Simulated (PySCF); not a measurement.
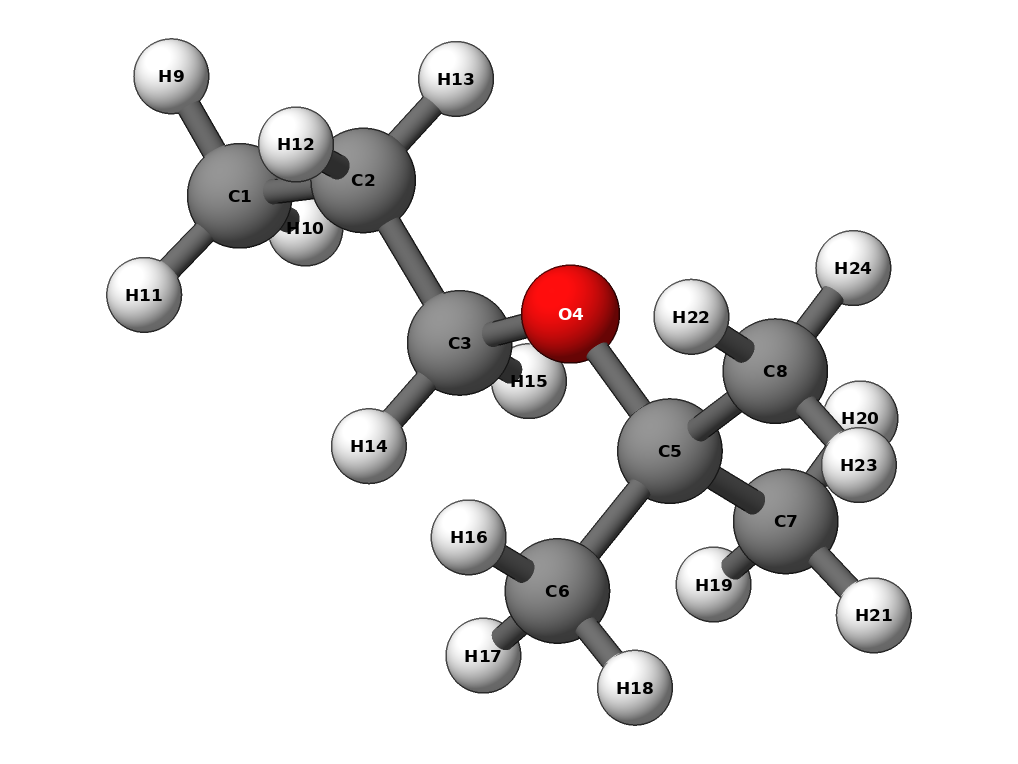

Computed geometry: PBE0-D3(BJ)/def2-SVP optimisation. No frequency run is at hand to confirm it as a minimum. Properties computed with GIAO PBE0/pcSseg-1 NMR shielding, non-relativistic, IEF-PCM acetone (PySCF 2.14.0). Principal shieldings σ11 ≤ σ22 ≤ σ33, span Ω = σ33 − σ11, skew κ = 3(σiso − σ22)/Ω.

Give the shielding tensors of the C atoms.

```json
{"atom": "C1", "σ11": "166.4", "σ22": "167.4", "σ33": "187.9", "σiso": "173.9", "Ω": "21.5", "κ": "0.91"}
{"atom": "C2", "σ11": "142.6", "σ22": "158.3", "σ33": "171.3", "σiso": "157.4", "Ω": "28.7", "κ": "−0.09"}
{"atom": "C3", "σ11": "93.3", "σ22": "106.8", "σ33": "160.0", "σiso": "120.1", "Ω": "66.8", "κ": "0.59"}
{"atom": "C5", "σ11": "89.2", "σ22": "94.8", "σ33": "155.5", "σiso": "113.2", "Ω": "66.3", "κ": "0.83"}
{"atom": "C6", "σ11": "136.0", "σ22": "154.6", "σ33": "187.3", "σiso": "159.3", "Ω": "51.3", "κ": "0.28"}
{"atom": "C7", "σ11": "136.5", "σ22": "154.0", "σ33": "186.1", "σiso": "158.9", "Ω": "49.6", "κ": "0.30"}
{"atom": "C8", "σ11": "131.7", "σ22": "137.6", "σ33": "185.5", "σiso": "151.6", "Ω": "53.8", "κ": "0.78"}
```

Shieldings and span in ppm.

Run time: the PBE0/pcSseg-1 NMR shielding run behind this (24 atoms in its input) took 40 s of wall time on one thread of Arm Neoverse V1, with a peak memory of 1.2 GiB. The host was shared with other jobs, which can slow a run.
